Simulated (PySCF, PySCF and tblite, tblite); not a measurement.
# C4H5ClSeSi: telling isomers apart by computed NMR, part 3 of 4

PySCF and tblite. Atoms count from 0.

## Step 18: GFN2-xTB relaxation, isomer E, conformer 1

What the job is given:

```
{"job": {"xc": "GFN2-xTB", "basis": "xTB", "kind": "relax"}, "charge": 0, "multiplicity": 1}
Si    -1.867600    -0.263100    -0.352100
C     -0.025700     0.136800    -0.374500
C      0.892400    -0.846100    -0.458200
C      2.212600    -0.541500    -0.469200
Se     2.391000     1.427100    -0.292700
C      0.363900     1.431000    -0.267000
Cl    -0.664700     2.872800    -0.132500
H     -2.092900    -1.564000     0.227600
H     -2.223300    -0.254200    -1.775300
H     -2.595600     0.812500     0.336400
H      0.574800    -1.926500    -0.548600
H      3.036300    -1.285500    -0.534300
```

Log:

```text
step      E/eV     max force
  0    -558.16184    4.032
  1    -558.45670    1.394
  2    -558.56400    1.105
  3    -558.70225    1.064
  4    -558.73506    0.690
  5    -558.79030    0.418
  6    -558.80214    0.439
  7    -558.81970    0.317
  8    -558.82726    0.253
  9    -558.83419    0.208
 10    -558.83862    0.211
 11    -558.84118    0.133
 12    -558.84242    0.090
 13    -558.84334    0.083
 14    -558.84428    0.082
 15    -558.84521    0.093
 16    -558.84599    0.070
 17    -558.84651    0.062
 18    -558.84676    0.047
 19    -558.84685    0.020
 20    -558.84685    0.020
 21    -558.84687    0.016
 22    -558.84695    0.019
 23    -558.84698    0.025
 24    -558.84708    0.031
 25    -558.84716    0.031
 26    -558.84725    0.025
 27    -558.84734    0.028
 28    -558.84743    0.024
 29    -558.84752    0.025
 30    -558.84760    0.028
 31    -558.84769    0.033
 32    -558.84779    0.031
 33    -558.84791    0.031
 34    -558.84802    0.034
 35    -558.84814    0.032
 36    -558.84826    0.031
 37    -558.84838    0.034
 38    -558.84849    0.032
 39    -558.84861    0.032
 40    -558.84877    0.040
 41    -558.84900    0.057
 42    -558.84929    0.056
 43    -558.84957    0.043
 44    -558.84977    0.030
 45    -558.84990    0.029
 46    -558.85002    0.035
 47    -558.85019    0.038
 48    -558.85047    0.060
 49    -558.85088    0.072
 50    -558.85134    0.066
 51    -558.85179    0.056
 52    -558.85217    0.057
 53    -558.85255    0.072
 54    -558.85298    0.086
 55    -558.85357    0.083
 56    -558.85429    0.076
 57    -558.85516    0.116
 58    -558.85589    0.131
 59    -558.85710    0.108
 60    -558.85795    0.088
 61    -558.85855    0.082
 62    -558.85902    0.081
 63    -558.85967    0.065
 64    -558.86035    0.067
 65    -558.86106    0.078
 66    -558.86185    0.082
 67    -558.86244    0.058
 68    -558.86270    0.029
 69    -558.86283    0.030
 70    -558.86295    0.036
 71    -558.86305    0.040
 72    -558.86314    0.024
 73    -558.86320    0.016
 74    -558.86323    0.014
 75    -558.86328    0.016
 76    -558.86332    0.013
 77    -558.86334    0.008
 78    -558.86335    0.007
 79    -558.86335    0.006
 80    -558.86336    0.006
 81    -558.86336    0.006
 82    -558.86337    0.005
 83    -558.86337    0.003
```

Relaxing gained 0.702 eV and moved the atoms by 0.36 Å on average (rms).

## Step 19: Shieldings, isomer E, conformer 1: KT3/pcSseg-1 in chloroform

What the job is given:

```
{"job": {"xc": "KT3", "basis": "pcSseg-1", "solvent": "chloroform", "kind": "nmr", "pop": false}, "charge": 0, "multiplicity": 1}
Si    -1.938403    -0.228013    -0.381348
C     -0.082847     0.087994    -0.390460
C      0.925743    -0.914393    -0.341197
C      2.205225    -0.471566    -0.358771
Se     2.318286     1.383466    -0.445385
C      0.442914     1.340194    -0.447436
Cl    -0.472791     2.779102    -0.518039
H     -2.124644    -1.677908    -0.314052
H     -2.517120     0.311104    -1.612520
H     -2.525255     0.424105     0.789721
H      0.675006    -1.960573    -0.292740
H      3.095086    -1.074198    -0.328043
```

Log:

```text
coarse grid: 53144 points
cycle   1  E = -3323.0182718578  dE = -4.010e-02  |g| = 6.565e-01  |ddm| = 3.866e+00
cycle   2  E = -3322.7892269985  dE =  2.290e-01  |g| = 1.013e+00  |ddm| = 1.574e+00
cycle   3  E = -3323.0640925948  dE = -2.749e-01  |g| = 2.974e-01  |ddm| = 1.456e+00
cycle   4  E = -3323.0873238752  dE = -2.323e-02  |g| = 1.141e-01  |ddm| = 4.243e-01
cycle   5  E = -3323.0902114753  dE = -2.888e-03  |g| = 5.165e-02  |ddm| = 1.672e-01
cycle   6  E = -3323.0908742920  dE = -6.628e-04  |g| = 1.460e-02  |ddm| = 6.538e-02
cycle   7  E = -3323.0909165920  dE = -4.230e-05  |g| = 7.656e-03  |ddm| = 2.016e-02
cycle   8  E = -3323.0909324484  dE = -1.586e-05  |g| = 9.160e-04  |ddm| = 8.021e-03
cycle   9  E = -3323.0909326797  dE = -2.313e-07  |g| = 4.000e-04  |ddm| = 1.660e-03
final grid: 108440 points
cycle  10  E = -3323.0909395771  dE =  2.569e-08  |g| = 7.068e-04  |ddm| = 2.750e-03
cycle  11  E = -3323.0909392990  dE =  2.781e-07  |g| = 1.259e-03  |ddm| = 2.300e-03
cycle  12  E = -3323.0909396968  dE = -3.979e-07  |g| = 1.446e-04  |ddm| = 1.486e-03
cycle  13  E = -3323.0909397018  dE = -4.917e-09  |g| = 2.799e-05  |ddm| = 1.611e-04
cycle  14  E = -3323.0909397020  dE = -2.137e-10  |g| = 8.329e-06  |ddm| = 3.676e-05
converged SCF energy = -3323.0909397020

GIAO shielding tensors (ppm)
atom      isotropic    diamagn.    paramagn.     s11        s22        s33       span
  0 Si     445.399     882.620    -437.221    421.684    441.022    473.491     51.807
  1 C       60.531     254.475    -193.944     -5.776     47.215    140.153    145.929
  2 C       57.171     248.424    -191.253    -12.449     52.542    131.421    143.871
  3 C       56.295     254.880    -198.585    -20.069     60.823    128.129    148.198
  4 Se    1081.182    3000.432   -1919.250    657.538   1261.241   1324.767    667.229
  5 C       36.317     255.876    -219.559    -44.241     74.472     78.721    122.962
  6 Cl     704.958    1149.123    -444.165    469.132    722.465    923.277    454.146
  7 H       27.517      29.213      -1.696     23.365     26.435     32.751      9.387
  8 H       27.380      28.622      -1.242     23.481     26.363     32.296      8.815
  9 H       27.380      28.929      -1.549     23.480     26.364     32.297      8.817
 10 H       24.617      31.452      -6.835     20.748     25.290     27.813      7.064
 11 H       24.325      30.345      -6.021     21.187     23.525     28.263      7.076
```

Wall time 27 s (1 thread of Intel Xeon Platinum 8259CL at 2.50GHz, shared host); peak memory 0.79 GiB.

Key values: HOMO -5.73 eV, LUMO -1.80 eV; dipole 1.65 D.

## Step 20: Single-point energy, isomer E, conformer 1: B3LYP/def2-SVP in chloroform

The job, as its differences from that of step 19:

```diff
@@ -1,2 +1,2 @@
-{"job": {"xc": "KT3", "basis": "pcSseg-1", "solvent": "chloroform", "kind": "nmr", "pop": false}, "charge": 0, "multiplicity": 1}
+{"job": {"xc": "B3LYP", "basis": "def2-SVP", "solvent": "chloroform", "kind": "sp"}, "charge": 0, "multiplicity": 1}
 Si    -1.938403    -0.228013    -0.381348
```

Log:

```text
coarse grid: 53144 points
cycle   1  E = -3306.0287645214  dE =  1.073e-01  |g| = 4.241e-01  |ddm| = 4.209e+00
cycle   2  E = -3305.9495909140  dE =  7.917e-02  |g| = 6.775e-01  |ddm| = 1.186e+00
cycle   3  E = -3306.0714255404  dE = -1.218e-01  |g| = 9.658e-02  |ddm| = 8.637e-01
cycle   4  E = -3306.0736127623  dE = -2.187e-03  |g| = 4.260e-02  |ddm| = 1.521e-01
cycle   5  E = -3306.0740347149  dE = -4.220e-04  |g| = 1.580e-02  |ddm| = 6.495e-02
cycle   6  E = -3306.0741054569  dE = -7.074e-05  |g| = 3.546e-03  |ddm| = 2.519e-02
cycle   7  E = -3306.0741086436  dE = -3.187e-06  |g| = 1.251e-03  |ddm| = 4.813e-03
final grid: 108440 points
cycle   8  E = -3306.0740757649  dE =  6.456e-07  |g| = 2.023e-03  |ddm| = 3.630e-03
cycle   9  E = -3306.0740734414  dE =  2.324e-06  |g| = 3.568e-03  |ddm| = 5.377e-03
cycle  10  E = -3306.0740768245  dE = -3.383e-06  |g| = 2.719e-04  |ddm| = 3.519e-03
cycle  11  E = -3306.0740768430  dE = -1.852e-08  |g| = 4.889e-05  |ddm| = 3.568e-04
cycle  12  E = -3306.0740768437  dE = -6.726e-10  |g| = 8.902e-06  |ddm| = 6.639e-05
converged SCF energy = -3306.0740768437
```

Run time: 12 s. Hardware: 1 thread of Intel Xeon Platinum 8259CL at 2.50GHz, shared host; peak memory 0.68 GiB.

In short: HOMO -6.39 eV, LUMO -1.03 eV; dipole 1.55 D.

## Step 21: The ensemble, isomer E: properties at KT3/pcSseg-1 in chloroform

What the job is given:

```
{"job": {"study": "conf", "smiles": "[SiH3]c1cc[se]c1Cl", "search": {"seed": 2009, "n_embed": 45, "ff_keep": 10, "window": 2.5, "nmax": 2, "temps": [250, 298.15, 350], "t_ref": 298.15, "order": 0.002}, "level": {"nmr": {"xc": "KT3", "basis": "pcSseg-1", "solvent": "chloroform"}, "sp": {"xc": "B3LYP", "basis": "def2-SVP", "solvent": "chloroform"}}, "kind": "conf"}, "charge": 0, "multiplicity": 1}
Si    -1.938403    -0.228013    -0.381348
C     -0.082847     0.087994    -0.390460
C      0.925743    -0.914393    -0.341197
C      2.205225    -0.471566    -0.358771
Se     2.318286     1.383466    -0.445385
C      0.442914     1.340194    -0.447436
Cl    -0.472791     2.779102    -0.518039
H     -2.124644    -1.677908    -0.314052
H     -2.517120     0.311104    -1.612520
H     -2.525255     0.424105     0.789721
H      0.675006    -1.960573    -0.292740
H      3.095086    -1.074198    -0.328043
```

Log:

```text
conformer  sym    E(xTB)   E(DFT)   G(298.15 K)  weight  dipole/D
    1     Cs      0.000    0.000    0.000   1.0000    1.553

mean shielding (ppm) by class
class atoms           250 K   298.15 K      350 K
  0 Si 0            445.399    445.399    445.399
  1 C  1             60.531     60.531     60.531
  2 C  2             57.171     57.171     57.171
  3 C  3             56.295     56.295     56.295
  4 Se 4           1081.182   1081.182   1081.182
  5 C  5             36.317     36.317     36.317
  6 Cl 6            704.958    704.958    704.958
  7 H  7,8,9         27.426     27.426     27.426
  8 H  10            24.617     24.617     24.617
  9 H  11            24.325     24.325     24.325
```

The search (ETKDG and KDG, none, GFN2-xTB) embedded 45 structures, kept 1 distinct ones after the force field and 1 after xTB; 1 was carried on (window 2.5 kcal/mol at the search's own energies). Energies: B3LYP/def2-SVP in chloroform with D3(BJ).

The conformers at 298 K:

```tsv
no.	group	mirror pair	ΔE xTB	ΔE DFT	ΔG	weight (%)	μ (D)	A, B, C (GHz)
1	Cs	no	0.00	0.00	0.00	100.0	1.55	1.93, 0.95, 0.64
```

Energies in kcal/mol. ΔG holds xTB vibrations and rotation, symmetry numbers and mirror pairs.

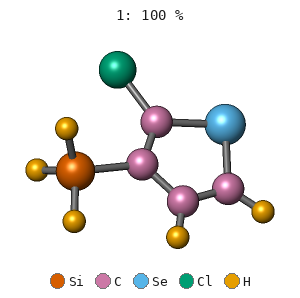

The one conformer.

Shifts against references run at the same level ($^{1}$H TMS 31.75, $^{29}$Si TMS 361.5, $^{13}$C TMS 185.3 ppm of shielding), by class of atoms, at 298 K:

```tsv
atoms	environment	average
C5	aromatic carbon bearing chlorine	149.0
C3	aromatic CH next to the ring selenium	129.0
C2	aromatic CH	128.1
C1	substituted aromatic carbon	124.8
H11	hydrogen on an aromatic CH next to the ring selenium	7.42
H10	hydrogen on an aromatic CH	7.13
H7, H8, H9	hydrogen on a silicon bonded to C	4.32
Si0	silicon bonded to C, 3 H	-83.9
Se4	selenium bonded to 2 C, in a 5-membered ring	1081 (σ)
Cl6	chlorine bonded to C	705 (σ)
```

Effective distances for nuclear Overhauser effects, ⟨r⁻⁶⟩^(−1/6) over all pairs of two classes (Å): H10···H11 2.58; H7···H10 3.28.

## Step 22: Shieldings, isomer E, conformer 1: OPBE/pcSseg-1 in dichloromethane

The job, as its differences from that of step 20:

```diff
@@ -1,2 +1,2 @@
-{"job": {"xc": "B3LYP", "basis": "def2-SVP", "solvent": "chloroform", "kind": "sp"}, "charge": 0, "multiplicity": 1}
+{"job": {"xc": "OPBE", "basis": "pcSseg-1", "solvent": "dichloromethane", "kind": "nmr", "pop": false}, "charge": 0, "multiplicity": 1}
 Si    -1.938403    -0.228013    -0.381348
```

Log:

```text
coarse grid: 53144 points
cycle   1  E = -3306.8483909389  dE = -8.249e-02  |g| = 8.059e-01  |ddm| = 3.969e+00
cycle   2  E = -3306.6223456470  dE =  2.260e-01  |g| = 1.086e+00  |ddm| = 1.536e+00
cycle   3  E = -3306.8716344990  dE = -2.493e-01  |g| = 3.997e-01  |ddm| = 1.532e+00
cycle   4  E = -3306.9169461863  dE = -4.531e-02  |g| = 1.183e-01  |ddm| = 5.141e-01
cycle   5  E = -3306.9193786183  dE = -2.432e-03  |g| = 5.701e-02  |ddm| = 1.659e-01
cycle   6  E = -3306.9202257648  dE = -8.471e-04  |g| = 1.765e-02  |ddm| = 7.496e-02
cycle   7  E = -3306.9202965078  dE = -7.074e-05  |g| = 7.037e-03  |ddm| = 2.267e-02
cycle   8  E = -3306.9203101455  dE = -1.364e-05  |g| = 1.272e-03  |ddm| = 7.396e-03
cycle   9  E = -3306.9203106252  dE = -4.797e-07  |g| = 3.359e-04  |ddm| = 2.145e-03
final grid: 108440 points
cycle  10  E = -3306.9203085232  dE = -9.828e-09  |g| = 6.362e-04  |ddm| = 3.178e-03
cycle  11  E = -3306.9203082477  dE =  2.755e-07  |g| = 1.210e-03  |ddm| = 2.062e-03
cycle  12  E = -3306.9203086199  dE = -3.722e-07  |g| = 1.875e-04  |ddm| = 1.400e-03
cycle  13  E = -3306.9203086288  dE = -8.904e-09  |g| = 3.509e-05  |ddm| = 2.000e-04
cycle  14  E = -3306.9203086291  dE = -3.374e-10  |g| = 1.073e-05  |ddm| = 4.565e-05
converged SCF energy = -3306.9203086291

GIAO shielding tensors (ppm)
atom      isotropic    diamagn.    paramagn.     s11        s22        s33       span
  0 Si     437.279     881.389    -444.111    412.475    432.700    466.661     54.185
  1 C       60.550     254.782    -194.232     -6.575     45.623    142.601    149.176
  2 C       55.547     247.790    -192.244    -15.579     47.766    134.452    150.031
  3 C       55.143     254.382    -199.239    -21.558     56.927    130.060    151.618
  4 Se    1057.641    2996.977   -1939.337    658.941   1232.176   1281.806    622.865
  5 C       37.396     255.443    -218.047    -43.080     74.884     80.385    123.465
  6 Cl     700.360    1147.218    -446.858    463.155    732.074    905.851    442.695
  7 H       27.230      28.679      -1.449     23.009     26.132     32.548      9.540
  8 H       27.109      28.087      -0.978     23.150     26.110     32.067      8.917
  9 H       27.110      28.306      -1.197     23.150     26.111     32.069      8.919
 10 H       24.256      30.864      -6.609     20.380     25.104     27.283      6.903
 11 H       23.964      30.083      -6.119     20.814     23.205     27.873      7.058
```

Wall time 27 s (1 thread of Intel Xeon Platinum 8259CL at 2.50GHz, shared host); peak memory 0.79 GiB.

This run: HOMO -5.77 eV, LUMO -1.81 eV; dipole 1.75 D.

## Step 23: Single-point energy, isomer E, conformer 1: CAM-B3LYP/cc-pVDZ in dichloromethane

The job, as its differences from that of step 22:

```diff
@@ -1,2 +1,2 @@
-{"job": {"xc": "OPBE", "basis": "pcSseg-1", "solvent": "dichloromethane", "kind": "nmr", "pop": false}, "charge": 0, "multiplicity": 1}
+{"job": {"xc": "CAM-B3LYP", "basis": "cc-pVDZ", "solvent": "dichloromethane", "kind": "sp"}, "charge": 0, "multiplicity": 1}
 Si    -1.938403    -0.228013    -0.381348
```

Log:

```text
coarse grid: 53144 points
cycle   1  E = -3306.6310426904  dE =  4.251e-01  |g| = 3.719e-01  |ddm| = 6.747e+00
cycle   2  E = -3306.6226944906  dE =  8.348e-03  |g| = 4.558e-01  |ddm| = 1.356e+00
cycle   3  E = -3306.6722707139  dE = -4.958e-02  |g| = 4.974e-02  |ddm| = 7.369e-01
cycle   4  E = -3306.6729717124  dE = -7.010e-04  |g| = 2.445e-02  |ddm| = 1.432e-01
cycle   5  E = -3306.6731222733  dE = -1.506e-04  |g| = 9.141e-03  |ddm| = 6.007e-02
cycle   6  E = -3306.6731460927  dE = -2.382e-05  |g| = 1.524e-03  |ddm| = 1.843e-02
cycle   7  E = -3306.6731471800  dE = -1.087e-06  |g| = 5.618e-04  |ddm| = 4.667e-03
final grid: 108440 points
cycle   8  E = -3306.6731477627  dE = -1.254e-07  |g| = 4.811e-04  |ddm| = 2.647e-03
cycle   9  E = -3306.6731477574  dE =  5.264e-09  |g| = 5.907e-04  |ddm| = 1.836e-03
cycle  10  E = -3306.6731478419  dE = -8.446e-08  |g| = 6.065e-05  |ddm| = 9.234e-04
cycle  11  E = -3306.6731478440  dE = -2.145e-09  |g| = 4.149e-05  |ddm| = 1.968e-04
cycle  12  E = -3306.6731478450  dE = -9.636e-10  |g| = 1.438e-05  |ddm| = 1.533e-04
converged SCF energy = -3306.6731478450
```

Wall time 16 s (1 thread of Intel Xeon Platinum 8259CL at 2.50GHz, shared host); peak memory 0.74 GiB.

This run: HOMO -7.82 eV, LUMO 0.24 eV; dipole 1.86 D.

## Step 24: Averages, isomer E: properties at OPBE/pcSseg-1 in dichloromethane

What the job is given:

```
{"job": {"study": "conf", "smiles": "[SiH3]c1cc[se]c1Cl", "search": {"seed": 2009, "n_embed": 45, "ff_keep": 10, "window": 2.5, "nmax": 2, "temps": [250, 298.15, 350], "t_ref": 298.15, "order": 0.002}, "level": {"nmr": {"xc": "OPBE", "basis": "pcSseg-1", "solvent": "dichloromethane"}, "sp": {"xc": "CAM-B3LYP", "basis": "cc-pVDZ", "solvent": "dichloromethane"}, "change": "OPBE/pcSseg-1; solvent dichloromethane; energies CAM-B3LYP/cc-pVDZ"}, "kind": "conf"}, "charge": 0, "multiplicity": 1}
Si    -1.938403    -0.228013    -0.381348
C     -0.082847     0.087994    -0.390460
C      0.925743    -0.914393    -0.341197
C      2.205225    -0.471566    -0.358771
Se     2.318286     1.383466    -0.445385
C      0.442914     1.340194    -0.447436
Cl    -0.472791     2.779102    -0.518039
H     -2.124644    -1.677908    -0.314052
H     -2.517120     0.311104    -1.612520
H     -2.525255     0.424105     0.789721
H      0.675006    -1.960573    -0.292740
H      3.095086    -1.074198    -0.328043
```

Log:

```text
conformer  sym    E(xTB)   E(DFT)   G(298.15 K)  weight  dipole/D
    1     Cs      0.000    0.000    0.000   1.0000    1.860

mean shielding (ppm) by class
class atoms           250 K   298.15 K      350 K
  0 Si 0            437.279    437.279    437.279
  1 C  1              60.55      60.55      60.55
  2 C  2             55.547     55.547     55.547
  3 C  3             55.143     55.143     55.143
  4 Se 4           1057.641   1057.641   1057.641
  5 C  5             37.397     37.397     37.397
  6 Cl 6             700.36     700.36     700.36
  7 H  7,8,9          27.15      27.15      27.15
  8 H  10            24.256     24.256     24.256
  9 H  11            23.964     23.964     23.964
```

Wall time 43 s (1 thread of Intel Xeon Platinum 8259CL at 2.50GHz, shared host). This counts the runs that the step sums up.

Against the first level, at 298 K (shieldings, ppm; largest changes first):

```tsv
atoms	KT3/pcSseg-1 in chloroform	OPBE/pcSseg-1 in dichloromethane	change
Se4	1081	1058	-24
Si0	445.4	437.3	-8.1
Cl6	705	700	-5
C2	57.2	55.5	-1.6
C3	56.3	55.1	-1.2
C5	36.3	37.4	+1.1
H10	24.62	24.26	-0.36
H11	24.32	23.96	-0.36
H7, H8, H9	27.43	27.15	-0.28
C1	60.5	60.5	+0.0
```

Weights: from B3LYP/def2-SVP in chloroform energies 1: 100 %; from CAM-B3LYP/cc-pVDZ in dichloromethane energies 1: 100 % (with a dispersion term where the level has one and the same thermal terms, so they don't follow from the SCF energies alone).

## Step 25: Shieldings, isomer A, conformer 1: B3LYP/pcSseg-1 in cyclohexane

What the job is given:

```
{"job": {"xc": "B3LYP", "basis": "pcSseg-1", "solvent": "cyclohexane", "kind": "nmr", "pop": false}, "charge": 0, "multiplicity": 1}
Si    -2.158763    -0.072382     0.198291
C     -0.320201    -0.363801     0.336177
Se     0.860912    -1.484128     1.242773
C      2.237302    -0.596362     0.377907
C      1.802580     0.385311    -0.454573
C      0.397737     0.492407    -0.458981
Cl    -0.532906     1.620999    -1.386654
H     -2.816218    -1.033841     1.077166
H     -2.533960     1.237911     0.682074
H     -2.650465    -0.344128    -1.134364
H      3.268093    -0.860002     0.543710
H      2.447086     1.017331    -1.049552
```

Log:

```text
coarse grid: 53144 points
cycle   1  E = -3306.3686473131  dE =  1.054e-01  |g| = 8.159e-01  |ddm| = 3.781e+00
cycle   2  E = -3306.3335440838  dE =  3.510e-02  |g| = 7.463e-01  |ddm| = 9.013e-01
cycle   3  E = -3306.4051735619  dE = -7.163e-02  |g| = 2.189e-01  |ddm| = 7.543e-01
cycle   4  E = -3306.4161003030  dE = -1.093e-02  |g| = 7.572e-02  |ddm| = 2.918e-01
cycle   5  E = -3306.4174764838  dE = -1.376e-03  |g| = 2.295e-02  |ddm| = 9.457e-02
cycle   6  E = -3306.4176182385  dE = -1.418e-04  |g| = 5.056e-03  |ddm| = 2.487e-02
cycle   7  E = -3306.4176235038  dE = -5.265e-06  |g| = 2.302e-03  |ddm| = 6.304e-03
final grid: 108440 points
cycle   8  E = -3306.4175933073  dE =  3.145e-06  |g| = 4.193e-03  |ddm| = 5.679e-03
cycle   9  E = -3306.4175798600  dE =  1.345e-05  |g| = 8.277e-03  |ddm| = 1.091e-02
cycle  10  E = -3306.4175976198  dE = -1.776e-05  |g| = 7.202e-04  |ddm| = 7.682e-03
cycle  11  E = -3306.4175977599  dE = -1.401e-07  |g| = 6.619e-05  |ddm| = 7.927e-04
cycle  12  E = -3306.4175977610  dE = -1.131e-09  |g| = 3.213e-05  |ddm| = 1.152e-04
cycle  13  E = -3306.4175977613  dE = -2.265e-10  |g| = 2.984e-06  |ddm| = 2.957e-05
converged SCF energy = -3306.4175977613

GIAO shielding tensors (ppm)
atom      isotropic    diamagn.    paramagn.     s11        s22        s33       span
  0 Si     433.623     878.512    -444.889    399.899    432.786    468.184     68.285
  1 C       34.262     256.406    -222.144    -45.287     19.017    129.057    174.343
  2 Se    1042.638    2996.210   -1953.571    730.426   1140.761   1256.727    526.302
  3 C       29.585     257.506    -227.921    -70.968     17.887    141.837    212.804
  4 C       48.594     248.933    -200.339    -30.251     41.309    134.723    164.974
  5 C       30.420     256.859    -226.439    -70.885     78.270     83.877    154.761
  6 Cl     679.635    1148.427    -468.792    470.307    653.024    915.575    445.268
  7 H       27.795      28.507      -0.713     23.286     26.905     33.193      9.908
  8 H       27.445      28.727      -1.281     23.290     26.199     32.846      9.557
  9 H       27.440      28.731      -1.290     23.270     26.222     32.829      9.559
 10 H       23.710      29.806      -6.096     21.036     22.385     27.708      6.672
 11 H       24.471      29.770      -5.298     20.433     26.114     26.867      6.434
```

Wall time 32 s (1 thread of Intel Xeon Platinum 8259CL at 2.50GHz, shared host); peak memory 1 GiB.

This run: HOMO -6.77 eV, LUMO -1.33 eV; dipole 2.09 D.

[end of part 3 of 4]
